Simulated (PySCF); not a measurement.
# Excited-state calculation of C4H9FOSi

- system: C4H9FOSi
- method: TDA WP04/def2-SVPD, vertical, gas phase, core orbitals frozen in the response (PySCF 2.14.0)

The geometry comes from this level: GFN2-xTB. It belongs to a series of runs on one base structure; here: WP04/def2-SVPD; 12 states, TDA; guess atom.

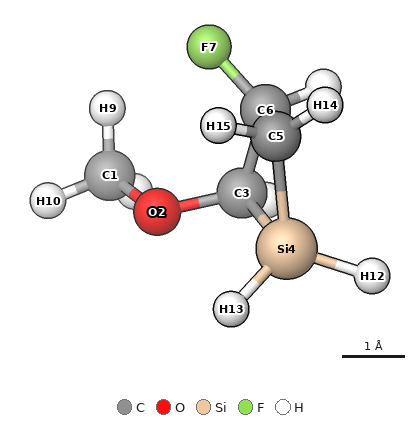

Figure 1. The structure as given in the input (ball-and-stick view, seen at a tilt; atoms are numbered from 1 in the order of the input). Bond lengths as drawn: C–C 1.53 to 1.55 Å, C–F 1.38 Å, C–H 1.09 to 1.10 Å, C–O 1.41 Å, C–Si 1.91 to 1.93 Å and H–Si 1.45 to 1.46 Å.

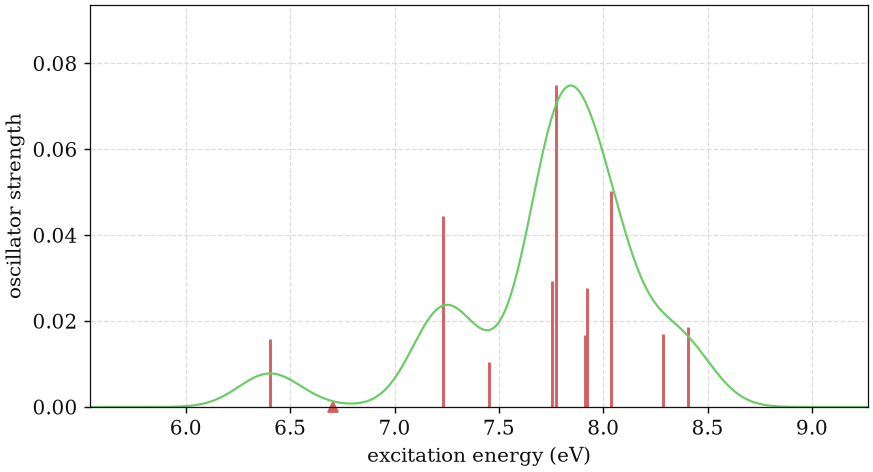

Figure 2. Computed excitations as sticks (degenerate states added up, dark ones marked on the axis), with a Gaussian envelope of 0.35 eV full width at half maximum, scaled to the tallest. Of the 12 states the lowest lies at 6.40 eV (f = 0.016); the strongest line is at 7.77 eV, or 160 nm (f = 0.075).

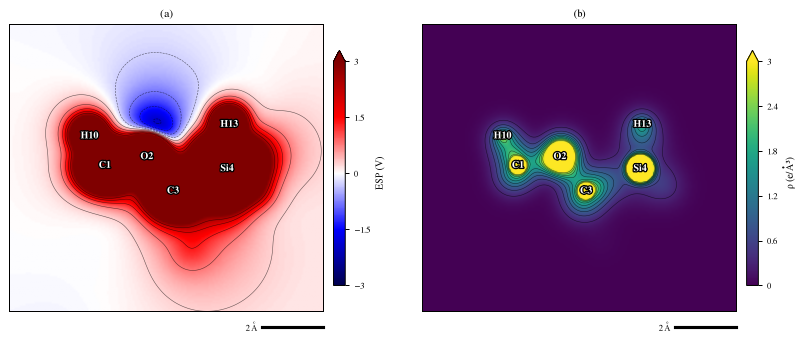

Figure 3. (a) electrostatic potential; (b) total electron density on the plane of atoms O2, C1 and H10. C–O (1.41 Å): ρ at the midpoint is about 2.1 e/Å³, with its minimum of 1.7 e/Å³ about 0.5 Å from C. C–Si (1.93 Å): ρ is about 0.92 e/Å³ halfway. C–H (1.09 Å): ρ at the midpoint is about 2.1 e/Å³. Si–H (1.45 Å): ρ is about 0.83 e/Å³ halfway.

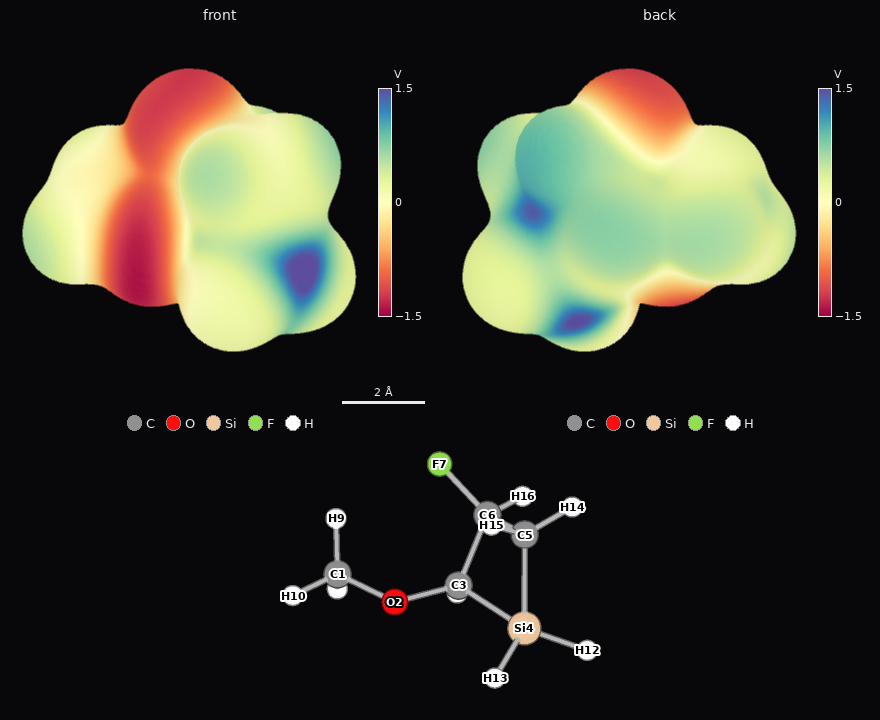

Figure 4. The electrostatic potential painted on the density surface at 0.002 e/bohr³, seen at a tilt and from behind; red is negative and blue positive. The bare structure is drawn below in the same view. Its dipole moment is 1.72 D.

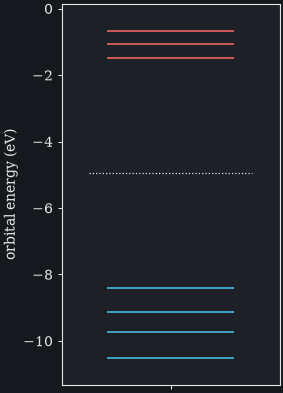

Figure 5. Orbital energies near the frontier; the dotted line parts filled from empty levels, and levels within 0.02 eV of each other stand side by side. Highest filled −8.41 eV, lowest empty −1.48 eV, 6.93 eV apart.

The input that produced these results follows, with the program's output.

Input
```
{"job": {"kind": "uv", "xc": "WP04", "basis": "def2-SVPD", "nstates": 12, "ntriplets": 0, "tda": true, "scf": {"guess": "atom"}}, "charge": 0, "multiplicity": 1}
C      2.332859    -0.042149    -0.422812
O      1.230249     0.478874     0.283568
C      0.021836     0.532318    -0.441105
Si    -1.262054     1.222488     0.817937
C     -1.581736    -0.664093     0.803807
C     -0.769934    -0.795000    -0.487447
F     -0.005809    -1.939898    -0.544779
H      2.496314     0.519318    -1.351540
H      2.204450    -1.099750    -0.666151
H      3.196485     0.077939     0.229430
H      0.192485     0.963269    -1.435722
H     -2.338140     2.013367     0.219662
H     -0.661884     1.803103     2.007184
H     -2.589189    -1.066710     0.740438
H     -1.063148    -1.176308     1.612414
H     -1.410383    -0.817826    -1.376295
```

The first line tells a small driver script what to run in PySCF; the rest is the geometry in Å.

Command:
```bash
OMP_NUM_THREADS=1 python <driver script> task.json out
```

Log
```
final grid: 127920 points
cycle   1  E = -631.9611902591  dE =  1.690e+00  |g| = 1.463e+00  |ddm| = 6.950e+00
cycle   2  E = -630.9703069447  dE =  9.909e-01  |g| = 2.476e+00  |ddm| = 6.783e+00
cycle   3  E = -632.4364227045  dE = -1.466e+00  |g| = 3.871e-01  |ddm| = 5.911e+00
cycle   4  E = -632.4604911024  dE = -2.407e-02  |g| = 1.910e-01  |ddm| = 6.841e-01
cycle   5  E = -632.4675862439  dE = -7.095e-03  |g| = 4.091e-02  |ddm| = 2.704e-01
cycle   6  E = -632.4680210381  dE = -4.348e-04  |g| = 1.220e-02  |ddm| = 8.025e-02
cycle   7  E = -632.4680545157  dE = -3.348e-05  |g| = 2.757e-03  |ddm| = 1.869e-02
cycle   8  E = -632.4680562903  dE = -1.775e-06  |g| = 1.037e-03  |ddm| = 6.277e-03
cycle   9  E = -632.4680565031  dE = -2.128e-07  |g| = 3.367e-04  |ddm| = 1.713e-03
cycle  10  E = -632.4680565235  dE = -2.034e-08  |g| = 6.725e-05  |ddm| = 4.649e-04
cycle  11  E = -632.4680565243  dE = -8.599e-10  |g| = 2.966e-05  |ddm| = 1.437e-04
converged SCF energy = -632.4680565243

Static polarisability (au): isotropic 73.978, principal 64.796 72.478 84.660

Singlet excitations
state   eV       nm        f      main configurations
  1   6.4022    193.7   0.01586   H->L 0.97
  2   6.7061    184.9   0.00065   H->L+1 0.98
  3   7.2288    171.5   0.02413   H->L+2 0.66, H-1->L 0.26
  4   7.2322    171.4   0.02040   H-1->L 0.51, H->L+2 0.32, H-1->L+1 0.10
  5   7.4527    166.4   0.01043   H-1->L+1 0.87, H-1->L 0.10
  6   7.7532    159.9   0.02932   H-2->L 0.67, H->L+3 0.20
  7   7.7726    159.5   0.07487   H->L+3 0.74, H-2->L 0.10
  8   7.9106    156.7   0.01673   H->L+4 0.95
  9   7.9201    156.5   0.02762   H-1->L+2 0.77, H-2->L+1 0.10
 10   8.0367    154.3   0.05037   H-2->L+1 0.84
 11   8.2888    149.6   0.01711   H->L+5 0.96
 12   8.4083    147.5   0.01866   H-1->L+3 0.90
```

Results in brief

- outcome: converged
- total energy: −632.468057 hartree
- HOMO: −8.41 eV
- LUMO: −1.48 eV
- dipole moment: 1.72 D
- mean polarisability: 73.98 a.u.
- lowest excitation: 6.40 eV
- hardware: 1 CPU thread, shared host
- wall time: 40 s
- peak memory: 0.86 GiB

Notes

Settings chosen away from the usual ones: WP04/def2-SVPD; 12 states, TDA; guess atom.

Hardware used: one thread of Arm Neoverse V1. The machine was shared with other jobs.
